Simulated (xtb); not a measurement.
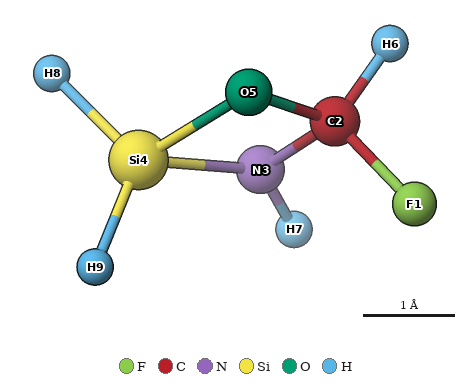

Fig. 1: The input geometry (ball-and-stick view, seen at a tilt; atoms are numbered from 1 in the order of the input).

## Geometry relaxation, with input and output: CH₄FNOSi (part 1 of 2)

System: CH₄FNOSi, SMILES FC1N[SiH2]O1.
Method: GFN2-xTB (xtb 6.7.1 later snapshot).

The geometry comes from this level: GFN2-xTB.

**Input (coord)**
```
$coord
     -0.237349601253      3.780907338368      0.787222108997  f
      0.208909223077      1.774509522807     -0.792513342146  c
      1.708954923544     -0.141294822338      0.343174264232  n
     -0.932806609638     -2.091718950087      0.400829808294  si
     -1.980792026571      0.435128337456     -1.214923822783  o
      0.991614886636      2.596823845938     -2.531382630242  h
      3.122715729160      0.331817010223      1.517620153426  h
     -0.541217562093     -4.247858663763     -1.244403550327  h
     -2.340028962863     -2.438332515866      2.734377010550  h
$end
```

Hardware: 1 thread of Arm Neoverse N1, 98 GiB of memory available, shared host.

Launch command:
```bash
xtb coord -o tight -P 1 | tee coord.out
```

**Log**
```
* xtb version 6.7.1
   ID    Z sym.   atoms
    1    9 f      1
    2    6 c      2
    3    7 n      3
    4   14 si     4
    5    8 o      5
    6    1 h      6-9

           -------------------------------------------------
          |                Calculation Setup                |
           -------------------------------------------------

          program call               : xtb coord -o tight -P 1
          coordinate file            : coord
          omp threads                :                     1

           -------------------------------------------------
          |                 G F N 2 - x T B                 |
           -------------------------------------------------

      * Hamiltonian:
        H0-scaling (s, p, d)           1.850000    2.230000    2.230000
        zeta-weighting                 0.500000
      * Dispersion:
        s8                             2.700000
        a1                             0.520000
        a2                             5.000000
        s9                             5.000000
      * Repulsion:
        kExp                           1.500000    1.000000
        rExp                           1.000000
      * Coulomb:
        alpha                          2.000000
        third order                    shell-resolved
        anisotropic                    true
        a3                             3.000000
        a5                             4.000000
        cn-shift                       1.200000
        cn-exp                         4.000000
        max-rad                        5.000000

          ...................................................
          :                      SETUP                      :
          :.................................................:
          :  # basis functions                  30          :
          :  # atomic orbitals                  29          :
          :  # shells                           15          :
          :  # electrons                        30          :
          :  max. iterations                   250          :
          :  Hamiltonian                  GFN2-xTB          :
          :  restarted?                      false          :
          :  GBSA solvation                  false          :
          :  PC potential                    false          :
          :  electronic temp.          300.0000000     K    :
          :  accuracy                    1.0000000          :
          :  -> integral cutoff          0.2500000E+02      :
          :  -> integral neglect         0.1000000E-07      :
          :  -> SCF convergence          0.1000000E-05 Eh   :
          :  -> wf. convergence          0.1000000E-03 e    :
          :  Broyden damping             0.4000000          :
          :  net charge                          0          :
          :  unpaired electrons                  0          :
          ...................................................

 iter      E             dE          RMSdq      gap      omega  full diag
   1    -17.7180558 -0.177181E+02  0.831E+00    5.30       0.0  T
   2    -17.7939418 -0.758860E-01  0.437E+00    4.45       1.0  T
   3    -17.7949220 -0.980124E-03  0.272E+00    5.15       1.0  T
   4    -17.7990597 -0.413775E-02  0.102E+00    4.62       1.0  T
   5    -17.7994157 -0.355979E-03  0.538E-01    4.83       1.0  T
   6    -17.7999749 -0.559252E-03  0.135E-01    4.70       1.0  T
   7    -17.7999935 -0.185847E-04  0.681E-02    4.73       1.0  T
   8    -17.7999993 -0.579737E-05  0.199E-02    4.72       1.7  T
   9    -17.8000002 -0.877170E-06  0.108E-02    4.72       3.1  T
  10    -17.8000006 -0.399477E-06  0.452E-03    4.72       7.4  T
  11    -17.8000007 -0.733915E-07  0.515E-04    4.72      64.7  T
  12    -17.8000007 -0.798835E-09  0.150E-04    4.72     222.7  T

   *** convergence criteria satisfied after 12 iterations ***

         #    Occupation            Energy/Eh            Energy/eV
      -------------------------------------------------------------
         1        2.0000           -0.8197868             -22.3075
       ...           ...                  ...                  ...
         9        2.0000           -0.4980224             -13.5519
        10        2.0000           -0.4888369             -13.3019
        11        2.0000           -0.4873530             -13.2616
        12        2.0000           -0.4699409             -12.7877
        13        2.0000           -0.4531446             -12.3307
        14        2.0000           -0.4474793             -12.1765
        15        2.0000           -0.4061922             -11.0531 (HOMO)
        16                         -0.2328186              -6.3353 (LUMO)
        17                         -0.1967102              -5.3528
        18                         -0.1165032              -3.1702
        19                         -0.0710955              -1.9346
        20                         -0.0490191              -1.3339
       ...                                ...                  ...
        29                          0.7195395              19.5797
      -------------------------------------------------------------
                  HL-Gap            0.1733736 Eh            4.7177 eV
             Fermi-level           -0.3195054 Eh           -8.6942 eV

 SCC (total)                   0 d,  0 h,  0 min,  0.007 sec
 SCC setup                      ...        0 min,  0.000 sec (  1.271%)
 Dispersion                     ...        0 min,  0.000 sec (  0.713%)
 classical contributions        ...        0 min,  0.000 sec (  0.132%)
 integral evaluation            ...        0 min,  0.001 sec ( 13.060%)
 iterations                     ...        0 min,  0.004 sec ( 56.933%)
 molecular gradient             ...        0 min,  0.002 sec ( 26.444%)
 printout                       ...        0 min,  0.000 sec (  1.239%)

         :::::::::::::::::::::::::::::::::::::::::::::::::::::
         ::                     SUMMARY                     ::
         :::::::::::::::::::::::::::::::::::::::::::::::::::::
         :: total energy             -17.689143113591 Eh    ::
         :: gradient norm              0.000455160699 Eh/a0 ::
         :: HOMO-LUMO gap              4.717735729550 eV    ::
         ::.................................................::
         :: SCC energy               -17.799999157730 Eh    ::
         :: -> isotropic ES            0.071567684887 Eh    ::
         :: -> anisotropic ES         -0.005134430345 Eh    ::
         :: -> anisotropic XC         -0.007551582582 Eh    ::
         :: -> dispersion             -0.004825043406 Eh    ::
         :: repulsion energy           0.110856044138 Eh    ::
         :: add. restraining           0.000000000000 Eh    ::
         :: total charge               0.000000000000 e     ::
         :::::::::::::::::::::::::::::::::::::::::::::::::::::

      -----------------------------------------------------------
     |                   =====================                   |
     |                        A N C O P T                        |
     |                   =====================                   |
     |               Approximate Normal Coordinate               |
     |                Rational Function Optimizer                |
      -----------------------------------------------------------

          ...................................................
          :                      SETUP                      :
          :.................................................:
          :   optimization level             tight          :
          :   max. optcycles                   200          :
          :   ANC micro-cycles                  20          :
          :   degrees of freedom                21          :
          :.................................................:
          :   RF solver                   davidson          :
          :   write xtbopt.log                true          :
          :   linear?                        false          :
          :   energy convergence         0.1000000E-05 Eh   :
          :   grad. convergence          0.8000000E-03 Eh/α :
          :   maximum RF displ.          1.0000000          :
          :   Hlow (freq-cutoff)         0.1000000E-01      :
          :   Hmax (freq-cutoff)         5.0000000          :
          :   S6 in model hess.         20.0000000          :
          ...................................................

generating ANC from exact Hessian ...
Using Lindh-Hessian (1995)
 Shifting diagonal of input Hessian by    0.0000000000000000
 Lowest  eigenvalues of input Hessian
    0.000000    0.000000    0.000000    0.000000    0.000000    0.000000
    0.016013    0.023469    0.034323    0.042582    0.062904    0.089273
    0.097386    0.144013    0.197289    0.229362    0.256012    0.305777
 Highest eigenvalues
    0.894720    1.228340    1.359412    1.527562    1.740616    1.757961

........................................................................
.............................. CYCLE    1 ..............................
........................................................................

 iter      E             dE          RMSdq      gap      omega  full diag
   1    -17.8000007 -0.178000E+02  0.466E-05    4.72       0.0  T
   2    -17.8000007 -0.605738E-11  0.280E-05    4.72    1191.5  T
   3    -17.8000007 -0.193268E-11  0.155E-05    4.72    2152.1  T
     SCC iter.                  ...        0 min,  0.001 sec
     gradient                   ...        0 min,  0.002 sec
 * total energy  :   -17.6891431 Eh     change       -0.3396039E-10 Eh
   gradient norm :     0.0004547 Eh/α   predicted     0.0000000E+00 (-100.00%)
   displ. norm   :     0.0041494 α      lambda       -0.3184844E-06
   maximum displ.:     0.0028253 α      in ANC's #1, #2, #5, ...

   *** GEOMETRY OPTIMIZATION CONVERGED AFTER 1 ITERATIONS ***

------------------------------------------------------------------------
 total energy gain   :        -0.0000000 Eh       -0.0000 kcal/mol
 total RMSD          :         0.0000000 a0        0.0000 Å
 total power (kW/mol):        -0.0000001 (step)   -0.0000 (real)
------------------------------------------------------------------------

 ANCopt (total)                0 d,  0 h,  0 min,  0.005 sec
 optimizer setup                ...        0 min,  0.000 sec (  1.701%)
 model hessian                  ...        0 min,  0.001 sec ( 11.684%)
 ANC generation                 ...        0 min,  0.000 sec (  2.741%)
 coordinate transformation      ...        0 min,  0.000 sec (  0.263%)
 single point calculation       ...        0 min,  0.004 sec ( 72.954%)
 optimization log               ...        0 min,  0.000 sec (  1.946%)
 hessian update                 ...        0 min,  0.000 sec (  0.039%)
 rational function              ...        0 min,  0.000 sec (  3.418%)

================
 final structure:
================
$coord
       -0.23734960125300        3.78090733836800        0.78722210899700      f
        0.20890922307700        1.77450952280700       -0.79251334214600      c
        1.70895492354400       -0.14129482233800        0.34317426423200      n
       -0.93280660963800       -2.09171895008700        0.40082980829400      si
       -1.98079202657100        0.43512833745600       -1.21492382278300      o
        0.99161488663600        2.59682384593800       -2.53138263024200      h
        3.12271572916000        0.33181701022300        1.51762015342600      h
       -0.54121756209300       -4.24785866376300       -1.24440355032700      h
       -2.34002896286300       -2.43833251586600        2.73437701055000      h
$end

 Bond Distances (Angstroems)
 ---------------------------
F1-C2=1.3718         C2-F1=1.3718         C2-N3=1.4209         C2-Si4=2.2248        C2-O5=1.3766         C2-H6=1.0989
N3-C2=1.4209         N3-Si4=1.7380        N3-H7=1.0043         Si4-C2=2.2248        Si4-N3=1.7380        Si4-O5=1.6812
Si4-H8=1.4501        Si4-H9=1.4536        O5-C2=1.3766         O5-Si4=1.6812        H6-C2=1.0989         H7-N3=1.0043
H8-Si4=1.4501        H9-Si4=1.4536
 C  H  Rav=1.0989 sigma=0.0000  Rmin=1.0989  Rmax=1.0989     1
 N  H  Rav=1.0043 sigma=0.0000  Rmin=1.0043  Rmax=1.0043     1
 N  C  Rav=1.4209 sigma=0.0000  Rmin=1.4209  Rmax=1.4209     1
 O  C  Rav=1.3766 sigma=0.0000  Rmin=1.3766  Rmax=1.3766     1
 F  C  Rav=1.3718 sigma=0.0000  Rmin=1.3718  Rmax=1.3718     1
 Si H  Rav=1.4519 sigma=0.0018  Rmin=1.4501  Rmax=1.4536     2
 Si C  Rav=2.2248 sigma=0.0000  Rmin=2.2248  Rmax=2.2248     1
 Si N  Rav=1.7380 sigma=0.0000  Rmin=1.7380  Rmax=1.7380     1
 Si O  Rav=1.6812 sigma=0.0000  Rmin=1.6812  Rmax=1.6812     1

 selected bond angles (degree)
```

The xtb run behind this (9 atoms in its input) took 0.04 s of wall time on one thread of Arm Neoverse N1. The machine was shared with other jobs.
